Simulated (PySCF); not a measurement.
## A study: C₂Cl₂S, SMILES `S=C=C(Cl)Cl`

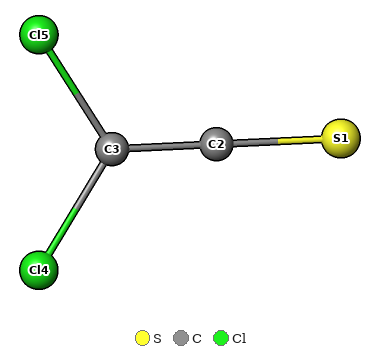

The molecule, with its atoms numbered as below. No frequency check shows the geometry to be a minimum.

Geometry (Å), atoms numbered from 1:

```
S1      -2.4940    0.0006    0.0000
C2      -0.9407   -0.0005    0.0000
C3       0.3633   -0.0000    0.0000
Cl4      1.2761    1.4727    0.0000
Cl5      1.2750   -1.4730    0.0000
```

Part 1: Removing or adding an electron

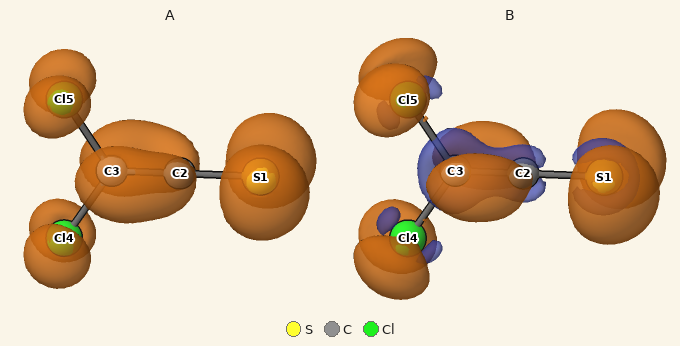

The Fukui function f⁻ from two separate SCF calculations and the density of the HOMO, at ±0.02 e/Å³ (orange positive, blue negative).

Level of theory: PBE/def2-TZVP (PySCF), at a geometry from GFN2-xTB. This is a single-reference result, which may miss multireference character in this system.

> Which panel is which, and how good is the frozen-orbital picture?

B is f⁻ (it has negative regions), A the HOMO density. The HOMO lies on S1 (38 %), C3 (22 %) and Cl4 and Cl5 (13 % each); f⁻ (Hirshfeld-condensed) is largest on S1 (0.37) and Cl4 and Cl5 (0.21 each); the vertical ionisation energy is 8.43 eV (the stability of the cation's solution wasn't checked). Relaxation shifts 16 % of the electron between atoms. The orbital energy is −5.56 eV.

Part 2: Localised orbitals

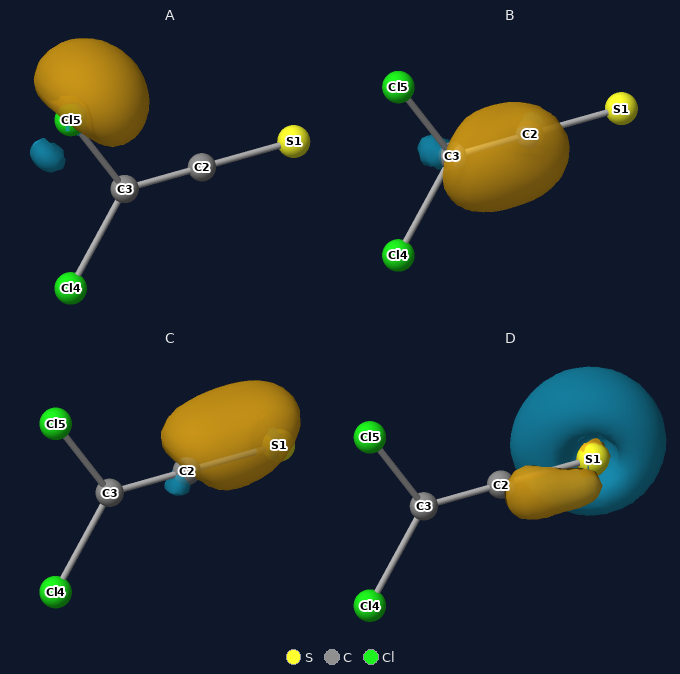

Localised orbitals, occupied; each surface holds about 70 % of the orbital's density. Energies are diagonal elements of the Fock matrix.

Method: PBE0/cc-pVTZ; geometry: GFN2-xTB; program: PySCF.

> What does each orbital represent in a Lewis picture?

By panel:
- A: lone pair on Cl5 (sp2.6-type) (Cl5 98 %; −13.5 eV)
- B: bent (banana) bond C3–C2 (C3 52 %, C2 47 %; −15.2 eV)
- C: bent (banana) bond S1–C2 (S1 52 %, C2 47 %; −15.3 eV)
- D: lone pair on S1 (sp1.4-type) (S1 93 %, C2 5 %; −12.4 eV)

> Which localisation scheme gives orbitals like these: Pipek–Mezey, IBO or Foster–Boys?

Foster–Boys: it mixes σ and π into equivalent bent bonds, while the other two keep them apart.

Part 3: The π system

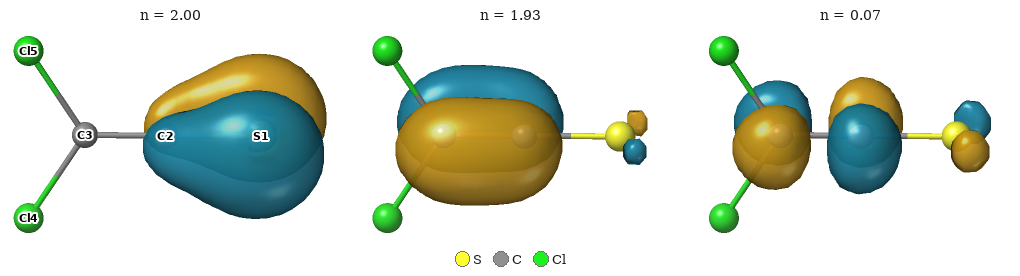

Natural orbitals of the π active space, CASSCF(4,3), singlet state, in order of falling occupation.

Method: 6-311+G** basis; geometry: GFN2-xTB; program: PySCF.

> How multiconfigurational is the state?

The leading determinant weighs 0.96; the effective number of unpaired electrons, Σ n²(2−n)², is 0.04; the most occupied of the weakly occupied orbitals holds 0.07 e, as in an ordinary closed-shell π system. The active space lowers the energy by 0.70 eV against Hartree–Fock.

> Where does the lowest triplet lie relative to the singlet, at this geometry and within this active space?

4.05 eV above it by strongly contracted NEVPT2 (+4.38 eV by CASSCF); a small basis tends to put such gaps a few tenths of an eV too high. This is a vertical energy for π states alone; a state that uses lone pairs or σ orbitals may lie lower.

Timing: 3 timed runs behind this (inputs of 5 atoms) took 19 s to 9.1 min of wall time each, on one thread of Arm Neoverse V1. The hosts were shared with other jobs.
